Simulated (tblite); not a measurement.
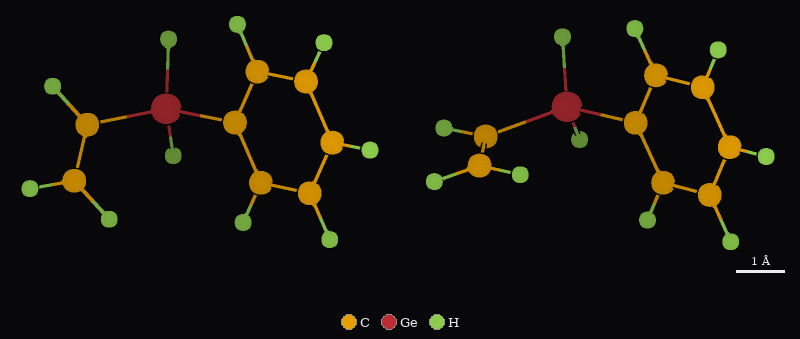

Two geometries of C₈H₁₀Ge, drawn at one scale. One is the start of a relaxation, the other its converged end. Style: ball-and-stick. Shown at a tilt.

Computed with GFN2-xTB geometry optimisation, gas phase in tblite 0.8.0. 

Which of the two is the end point?

Answer. The right one is the relaxed one. The energy falls by 16.0 kJ/mol in 134 geometry steps. An H atom moves most after the best rigid fit: 1.42 Å. By element the largest moves are H 1.42 Å, C 0.50 Å, Ge 0.08 Å. Near-neighbour distances that change, for instance: Ge–H 1.554 → 1.507 Å, C–Ge 1.923 → 1.954 Å, C–C 1.408 → 1.385 Å, C–H 1.068 → 1.081 Å. Bond angles that change, for instance: H–Ge–H 110.2° → 106.5°, H–C–H 119.3° → 116.0°, C–Ge–C 108.2° → 110.8°. Among other motions, torsion angles change about C–Ge by about 55°. Cost: 1.7 s on 1 thread of Arm Neoverse N1, with other jobs on the host.
